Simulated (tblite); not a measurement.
Geometry relaxation, with input and output: C3H13NSi2 (part 1 of 2)

System: C3H13NSi2.
Method: GFN2-xTB geometry optimisation, gas phase (tblite 0.8.0).

It belongs to a series of runs on one base structure; here: H on Si replaced by CH2SiH3.

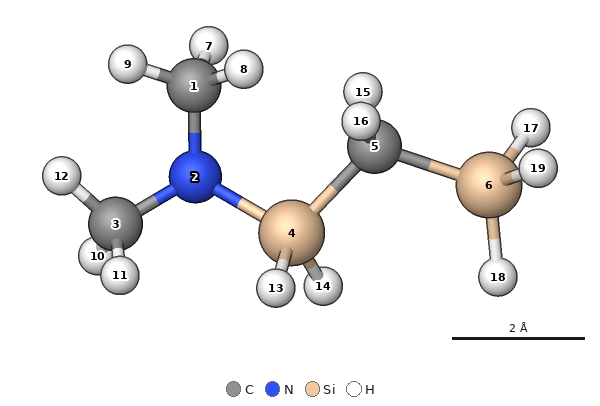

*The starting structure (ball-and-stick view, seen at a tilt; atoms are numbered from 1 in the order of the input).*

The input:
```
{"job": {"kind": "relax", "xc": "GFN2-xTB", "basis": "xTB"}, "charge": 0, "multiplicity": 1}
C     -1.584900     1.038200     0.530200
N     -1.408200    -0.166900    -0.218900
C     -2.432300    -1.151400    -0.057000
Si     0.245300    -0.829000    -0.110300
C      1.334400     0.544800     0.529100
Si     3.079000     0.400900    -0.069900
H     -1.619900     1.900000    -0.190100
H     -0.753100     1.211200     1.260000
H     -2.559500     1.056300     1.054800
H     -2.787600    -1.395500    -1.093200
H     -2.111100    -2.082900     0.445400
H     -3.295700    -0.695800     0.508100
H      0.347100    -1.987300     0.799400
H      0.646900    -1.197200    -1.466800
H      0.905500     1.492300     0.087400
H      1.254100     0.583300     1.650400
H      3.385800     1.621000    -0.851400
H      3.364900    -0.786300    -0.857000
H      3.979400     0.453600     1.103200
```

The first line tells a small driver script what to run in tblite; the rest is the geometry in Å.

Command:
```bash
OMP_NUM_THREADS=1 python <driver script> task.json out
```

Output:
```
step      E/eV     max force
  0    -528.25519    2.263
  1    -528.46711    1.060
  2    -528.52900    0.835
  3    -528.57386    0.591
  4    -528.61170    0.442
  5    -528.63427    0.365
  6    -528.65837    0.344
  7    -528.68417    0.456
  8    -528.70974    0.513
  9    -528.73443    0.453
 10    -528.75811    0.299
 11    -528.78010    0.337
 12    -528.80249    0.355
 13    -528.82516    0.294
 14    -528.84280    0.221
 15    -528.85566    0.248
 16    -528.86785    0.251
 17    -528.87608    0.210
 18    -528.88137    0.173
 19    -528.88711    0.162
 20    -528.89335    0.167
 21    -528.89856    0.155
 22    -528.90239    0.128
 23    -528.90550    0.120
 24    -528.90858    0.136
 25    -528.91203    0.143
 26    -528.91553    0.125
 27    -528.91783    0.108
 28    -528.92061    0.114
 29    -528.92326    0.096
 30    -528.92575    0.114
 31    -528.92826    0.105
 32    -528.93114    0.144
 33    -528.93426    0.173
 34    -528.93730    0.158
 35    -528.94015    0.121
 36    -528.94294    0.119
 37    -528.94602    0.130
 38    -528.94963    0.150
 39    -528.95326    0.123
 40    -528.95605    0.099
 41    -528.95804    0.107
 42    -528.95951    0.137
 43    -528.96125    0.129
 44    -528.96357    0.111
 45    -528.96653    0.111
 46    -528.96978    0.138
 47    -528.97296    0.136
 48    -528.97536    0.101
 49    -528.97723    0.107
 50    -528.97857    0.104
 51    -528.97982    0.104
 52    -528.98108    0.129
 53    -528.98251    0.104
 54    -528.98466    0.098
 55    -528.98632    0.103
 56    -528.98790    0.097
 57    -528.98968    0.121
 58    -528.99132    0.102
 59    -528.99246    0.051
 60    -528.99306    0.051
 61    -528.99349    0.056
 62    -528.99406    0.058
 63    -528.99479    0.057
 64    -528.99545    0.047
 65    -528.99583    0.041
 66    -528.99606    0.058
 67    -528.99635    0.044
 68    -528.99689    0.033
 69    -528.99725    0.038
 70    -528.99763    0.041
 71    -528.99795    0.045
 72    -528.99838    0.046
 73    -528.99891    0.050
 74    -528.99952    0.052
 75    -529.00011    0.056
 76    -529.00062    0.055
 77    -529.00114    0.052
 78    -529.00186    0.063
 79    -529.00278    0.071
 80    -529.00373    0.058
 81    -529.00458    0.050
 82    -529.00529    0.054
 83    -529.00604    0.061
 84    -529.00709    0.062
 85    -529.00839    0.065
 86    -529.00960    0.068
 87    -529.01035    0.124
 88    -529.01133    0.086
 89    -529.01236    0.070
 90    -529.01425    0.061
 91    -529.01525    0.072
 92    -529.01585    0.057
 93    -529.01632    0.056
 94    -529.01681    0.036
 95    -529.01719    0.033
 96    -529.01739    0.032
 97    -529.01753    0.033
 98    -529.01772    0.031
 99    -529.01808    0.056
100    -529.01860    0.070
101    -529.01918    0.068
102    -529.01972    0.052
103    -529.02028    0.055
104    -529.02083    0.055
105    -529.02138    0.054
106    -529.02191    0.050
107    -529.02244    0.058
108    -529.02299    0.061
109    -529.02365    0.073
110    -529.02450    0.079
111    -529.02567    0.088
112    -529.02703    0.067
113    -529.02861    0.105
114    -529.02981    0.070
115    -529.03116    0.065
116    -529.03201    0.083
117    -529.03278    0.088
118    -529.03383    0.085
119    -529.03500    0.078
120    -529.03618    0.084
121    -529.03710    0.062
122    -529.03781    0.061
123    -529.03834    0.046
124    -529.03866    0.065
125    -529.03904    0.039
126    -529.03933    0.035
127    -529.03974    0.036
128    -529.03998    0.034
129    -529.04031    0.030
130    -529.04051    0.030
131    -529.04073    0.031
132    -529.04100    0.037
133    -529.04142    0.049
134    -529.04199    0.057
135    -529.04262    0.054
136    -529.04323    0.045
137    -529.04381    0.049
138    -529.04422    0.055
139    -529.04489    0.050
140    -529.04541    0.045
141    -529.04626    0.062
142    -529.04660    0.060
143    -529.04747    0.053
144    -529.04813    0.062
145    -529.04917    0.082
146    -529.05048    0.089
147    -529.05187    0.088
148    -529.05288    0.069
149    -529.05380    0.065
150    -529.05467    0.061
151    -529.05559    0.060
152    -529.05654    0.075
153    -529.05750    0.084
154    -529.05844    0.077
155    -529.05939    0.064
156    -529.05998    0.124
157    -529.06080    0.074
158    -529.06135    0.045
159    -529.06181    0.031
160    -529.06204    0.026
161    -529.06224    0.026
162    -529.06236    0.019
163    -529.06243    0.015
164    -529.06246    0.012
165    -529.06249    0.012
166    -529.06251    0.010
167    -529.06254    0.013
168    -529.06256    0.013
169    -529.06259    0.011
170    -529.06261    0.011
171    -529.06264    0.015
172    -529.06267    0.014
173    -529.06270    0.013
174    -529.06273    0.012
175    -529.06276    0.012
176    -529.06280    0.012
177    -529.06284    0.015
178    -529.06287    0.015
179    -529.06290    0.015
180    -529.06293    0.012
181    -529.06295    0.011
182    -529.06297    0.012
183    -529.06299    0.014
184    -529.06302    0.016
185    -529.06305    0.017
186    -529.06307    0.015
187    -529.06309    0.013
188    -529.06313    0.019
189    -529.06318    0.022
190    -529.06325    0.020
191    -529.06334    0.022
192    -529.06345    0.024
193    -529.06357    0.029
194    -529.06372    0.028
195    -529.06386    0.026
196    -529.06396    0.019
197    -529.06403    0.016
198    -529.06407    0.015
199    -529.06411    0.014
200    -529.06413    0.010
```

Trajectory as extended XYZ (Å, eV, eV/Å), 12 of the 201 frames kept, from step=0 to step=200:
```
19
Properties=species:S:1:pos:R:3:forces:R:3 step=0 energy=-528.25519
C    -1.5849    1.0382    0.5302   -0.2610   1.4690   0.2470
N    -1.4082   -0.1669   -0.2189    1.9190  -0.9570   0.7220
C    -2.4323   -1.1514   -0.0570   -1.4410  -0.0610  -0.6180
Si    0.2453   -0.8290   -0.1103   -1.0990  -0.0850  -0.4070
C     1.3344    0.5448    0.5291   -0.9610   1.0120   0.4950
Si    3.0790    0.4009   -0.0699    1.3030   0.5960   0.1500
H    -1.6199    1.9000   -0.1901    0.1470  -0.4350   0.5620
H    -0.7531    1.2112    1.2600   -1.1200   0.1200  -0.4330
H    -2.5595    1.0563    1.0548    0.5170  -0.0500  -0.0640
H    -2.7876   -1.3955   -1.0932    0.0100  -0.1620   0.8320
H    -2.1111   -2.0829    0.4454   -0.2140   0.4360  -0.2120
H    -3.2957   -0.6958    0.5081    0.6800  -0.6880  -0.5300
H     0.3471   -1.9873    0.7994   -0.0180   0.0340  -0.0720
H     0.6469   -1.1972   -1.4668   -0.1470  -0.0990  -0.0850
H     0.9055    1.4923    0.0874    0.5680  -0.8140   0.7260
H     1.2541    0.5833    1.6504    0.1920   0.2000  -1.0700
H     3.3858    1.6210   -0.8514   -0.0160  -0.2610   0.0000
H     3.3649   -0.7863   -0.8570    0.0100  -0.1260  -0.0690
H     3.9794    0.4536    1.1032   -0.0690  -0.1290  -0.1740
19
Properties=species:S:1:pos:R:3:forces:R:3 step=18 energy=-528.88137
C    -1.7346    1.0764    0.5857    0.0730  -0.0810   0.0220
N    -1.3791   -0.2986    0.3049    0.0000   0.0020  -0.0160
C    -2.4797   -1.1645   -0.0471    0.0790   0.0300   0.0280
Si    0.2240   -0.8160   -0.0729   -0.0350  -0.0660   0.0120
C     1.4168    0.5589    0.4586   -0.0250  -0.0080   0.0120
Si    3.2327    0.4345   -0.0765    0.0120  -0.0520  -0.0020
H    -1.7141    1.7299   -0.2991   -0.0500  -0.1260   0.0750
H    -1.0332    1.4614    1.3246   -0.0410   0.1400  -0.0530
H    -2.7380    1.1139    1.0198    0.0940   0.0220  -0.0470
H    -2.6325   -1.2226   -1.1330   -0.0660   0.0040   0.1100
H    -2.2744   -2.1677    0.3301    0.0130   0.0090  -0.1200
H    -3.3971   -0.8069    0.4258    0.0210  -0.0520  -0.0860
H     0.4615   -2.0455    0.6945   -0.0070  -0.0320   0.0970
H     0.4181   -1.2016   -1.4842   -0.0360   0.1610  -0.0510
H     1.0325    1.5159    0.1127   -0.0230   0.0430  -0.0180
H     1.3782    0.5936    1.5459    0.0340   0.0700   0.0570
H     3.6036    1.5940   -0.8932   -0.0400   0.0070  -0.0450
H     3.4877   -0.7874   -0.8327   -0.0040  -0.0580  -0.0520
H     4.1180    0.4416    1.0892    0.0010  -0.0140   0.0760
19
Properties=species:S:1:pos:R:3:forces:R:3 step=36 energy=-528.94294
C    -1.7571    1.0517    0.5738    0.0210  -0.0270  -0.0320
N    -1.3758   -0.3365    0.4426   -0.0660   0.0410   0.0080
C    -2.4476   -1.1772   -0.0366    0.0670   0.0420  -0.0270
Si    0.2352   -0.7840    0.0000   -0.0660   0.0100   0.0070
C     1.4336    0.5936    0.5078   -0.0490  -0.0120  -0.0070
Si    3.2306    0.3811   -0.0654   -0.0660  -0.0500  -0.0110
H    -1.8409    1.5654   -0.3917   -0.0040  -0.0040  -0.0320
H    -1.0070    1.5560    1.1767   -0.0660   0.0930   0.0000
H    -2.7272    1.1332    1.0711    0.0660  -0.0640   0.0650
H    -2.6121   -1.0494   -1.1125   -0.0650  -0.0170  -0.0360
H    -2.1896   -2.2190    0.1471   -0.0390   0.0420  -0.0030
H    -3.3806   -0.9345    0.4792    0.0910  -0.0650   0.0420
H     0.4689   -2.0575    0.6911    0.0340   0.0260  -0.0080
H     0.3776   -0.9784   -1.4565    0.0300  -0.0300  -0.0230
H     1.0664    1.5315    0.0958   -0.0180   0.0500  -0.0370
H     1.4041    0.7191    1.5881    0.0200  -0.0570   0.0470
H     3.5652    1.5107   -0.9389    0.0760   0.0060   0.0300
H     3.4377   -0.8533   -0.8232   -0.0240  -0.0210   0.0120
H     4.1089    0.3567    1.1046    0.0580   0.0350   0.0040
19
Properties=species:S:1:pos:R:3:forces:R:3 step=55 energy=-528.98632
C    -1.8220    1.0626    0.5241    0.0150   0.0320   0.0260
N    -1.3581   -0.2941    0.3769   -0.0410  -0.0010   0.0040
C    -2.4197   -1.1733   -0.0373   -0.0370  -0.0620   0.0380
Si    0.2583   -0.7290   -0.0357   -0.0380   0.0400   0.0280
C     1.4467    0.6336    0.5346   -0.0380  -0.0330  -0.0170
Si    3.2346    0.3352   -0.0257   -0.0300  -0.0400  -0.0070
H    -2.1364    1.4946   -0.4353    0.0040   0.0210   0.0250
H    -1.0347    1.6767    0.9507    0.0110   0.0250  -0.0370
H    -2.6817    1.0903    1.2020    0.0320  -0.0380  -0.0180
H    -2.7928   -0.9164   -1.0386    0.0100  -0.0540   0.0570
H    -2.0546   -2.1969   -0.0483   -0.0170   0.0060  -0.0510
H    -3.2561   -1.1094    0.6664    0.0240   0.0100  -0.0290
H     0.5237   -1.9912    0.6773   -0.0370   0.0700  -0.0660
H     0.4364   -0.9416   -1.4880    0.0150  -0.0030   0.0320
H     1.1121    1.5956    0.1471    0.0270  -0.0200   0.0330
H     1.4062    0.7046    1.6213    0.0030   0.0280  -0.0430
H     3.6668    1.4037   -0.9291    0.0070   0.0300  -0.0140
H     3.3236   -0.9417   -0.7339    0.0660  -0.0160  -0.0020
H     4.1380    0.3060    1.1244    0.0240   0.0040   0.0420
19
Properties=species:S:1:pos:R:3:forces:R:3 step=73 energy=-528.99891
C    -1.8624    1.0789    0.5058    0.0350  -0.0170  -0.0090
N    -1.3771   -0.2647    0.3171    0.0460  -0.0200   0.0040
C    -2.4292   -1.1881   -0.0198    0.0080  -0.0180   0.0050
Si    0.2431   -0.6888   -0.0829    0.0180   0.0100  -0.0110
C     1.4652    0.6259    0.5199   -0.0090   0.0210   0.0100
Si    3.2652    0.3039    0.0067   -0.0020  -0.0040   0.0090
H    -2.2991    1.4888   -0.4135   -0.0080   0.0030  -0.0080
H    -1.0483    1.7235    0.8233    0.0090   0.0040  -0.0110
H    -2.6357    1.0922    1.2804    0.0000  -0.0290   0.0000
H    -2.9152   -0.9259   -0.9668   -0.0050   0.0310  -0.0140
H    -2.0181   -2.1888   -0.1161    0.0050  -0.0030   0.0160
H    -3.1909   -1.1950    0.7638   -0.0310   0.0190   0.0270
H     0.4851   -1.9606    0.6144   -0.0060   0.0000  -0.0400
H     0.4655   -0.8766   -1.5316   -0.0370  -0.0100  -0.0020
H     1.1718    1.6033    0.1393   -0.0090   0.0070   0.0060
H     1.4067    0.6921    1.6050   -0.0110   0.0110   0.0090
H     3.7101    1.3616   -0.9059    0.0050   0.0020  -0.0120
H     3.4111   -0.9865   -0.6664   -0.0010  -0.0130   0.0030
H     4.1425    0.3142    1.1805   -0.0070   0.0080   0.0200
```

Run time: the GFN2-xTB geometry optimisation behind this (19 atoms in its input) took 1.6 s of wall time on one thread of Arm Neoverse V1, with a peak memory of 0.18 GiB. The host was shared, so the time is rough.
